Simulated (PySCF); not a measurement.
BH$_{3}$: frequency calculation

System: BH$_{3}$.
Method: RKS PBE0-D4/def2-TZVP, density fitting (PySCF 2.14.0).

The geometry comes from this level: PBE0-D4/def2-TZVP.

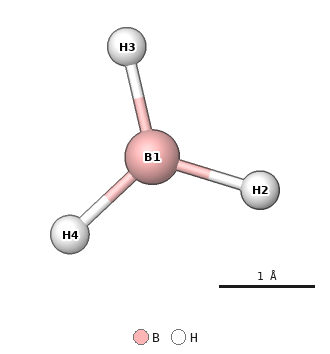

*The structure as given in the input (ball-and-stick view, seen on its broad side; atoms are numbered from 1 in the order of the input).*

Bond lengths as drawn: B–H 1.19 Å.

## Input file
```python
import json, numpy as np
from pyscf import gto, scf, dft, mp, cc
EV, BOHR = 27.211386245988, 0.529177210903
mol = gto.M(atom="""
B -1.224046 -0.846086 -0.792855
H -1.419298 0.317822 -0.968576
H -0.163632 -1.321009 -1.064512
H -2.089167 -1.535541 -0.345172
""", basis="def2-tzvp", charge=0, spin=0, max_memory=7225, verbose=0)
def mean_field(mol, dm=None):
    mf = dft.RKS(mol, xc="pbe0").density_fit()
    mf.conv_tol = 1e-9; mf.grids.level = 4
    mf.kernel(dm0=dm)
    if not mf.converged: mf = mf.newton().run(mf.mo_coeff, mf.mo_occ)
    assert mf.converged
    return mf
def d4(mol):
    from pyscf.dispersion.dftd4 import DFTD4Dispersion
    real = gto.M(atom=[(mol.atom_pure_symbol(i), mol.atom_coord(i)) for i in range(4)], unit='B', charge=mol.charge, spin=None, basis='def2-svp', verbose=0)
    r = DFTD4Dispersion(real, xc="pbe0", atm=True).get_dispersion(grad=True); return r["energy"], r["gradient"]
def energy_and_gradient(mol, dm=None):
    mf = mean_field(mol, dm); e, g = d4(mol)
    return mf, (mf.e_tot + e) * EV, (mf.nuc_grad_method().kernel()[:4] + g) * EV / BOHR
out = {}
from pyscf.hessian import thermo
mf = mean_field(mol); n = mol.natm; h = mf.Hessian().kernel(); x0 = mol.atom_coords()
for i in range(n):
    for a in range(3):
        g = []
        for s in (1, -1):
            x = x0.copy(); x[i, a] += s * 0.005; g.append(d4(mol.set_geom_(x, unit='B', inplace=False))[1])
        h[i, :, a, :] += (g[0] - g[1]) / 0.01
for i in range(n): h[i, i] -= h[i].sum(0)  # translational sum rule: the analytic Hessian lacks the grid's response
w = thermo.harmonic_analysis(mol, h, imaginary_freq=False)['freq_wavenumber']; r = w[w > 0] * 1.239842e-4; T = [298.15, 498.15, 698.15, 898.15]
print("Vibrations: " + " ".join(f"{a:.2f}" for a in w) + f" cm⁻¹, zero-point energy {r.sum() / 2:.6f} eV")
A = [r.sum() / 2 + 8.617333e-5 * t * np.log(1 - np.exp(-r / 8.617333e-5 / t)).sum() for t in T]
out.update(energy=(mf.e_tot + d4(mol)[0]) * EV, converged=True, hessian=(h.transpose(0, 2, 1, 3).reshape(3 * n, -1) * EV / BOHR**2).round(5).tolist(), temperatures=T, free_energy=A)
out['s2'] = mf.spin_square()[0]; out['nelec'] = mol.nelec
print(f"Total energy {out['energy']:.6f} eV, <S^2> {out['s2']:.4f}")
json.dump(out, open("out.json", "w"), default=float)
```

Run as:
```bash
OMP_NUM_THREADS=4 python run.py
```

## Output
```
Vibrations: 1146.89 1189.53 1189.85 2557.21 2697.09 2698.05 cm⁻¹, zero-point energy 0.711584 eV
Total energy -722.906478 eV, <S^2> 0.0000
```

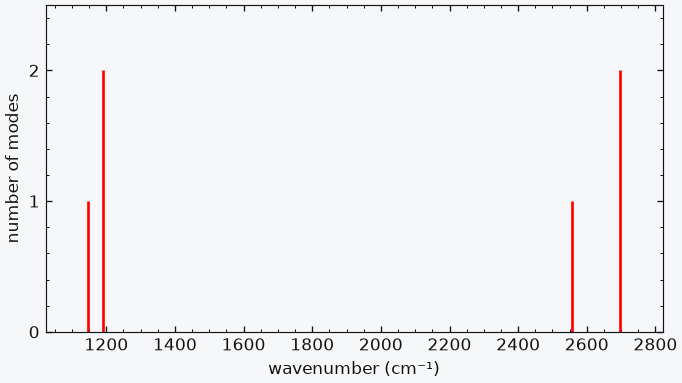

*Harmonic vibrational wavenumbers from the force constants; neighbouring modes closer than 7 cm⁻¹ are counted in one stick.*

6 modes from 1147 to 2698 cm⁻¹, none imaginary.

## Key numbers

- outcome: converged
- total energy: −722.9065 eV
- hardware: 4 threads of AMD EPYC, 23 GiB of memory available, shared host
- wall time: 5.1 s (CPU time 16 s)
- peak memory: 0.72 GiB
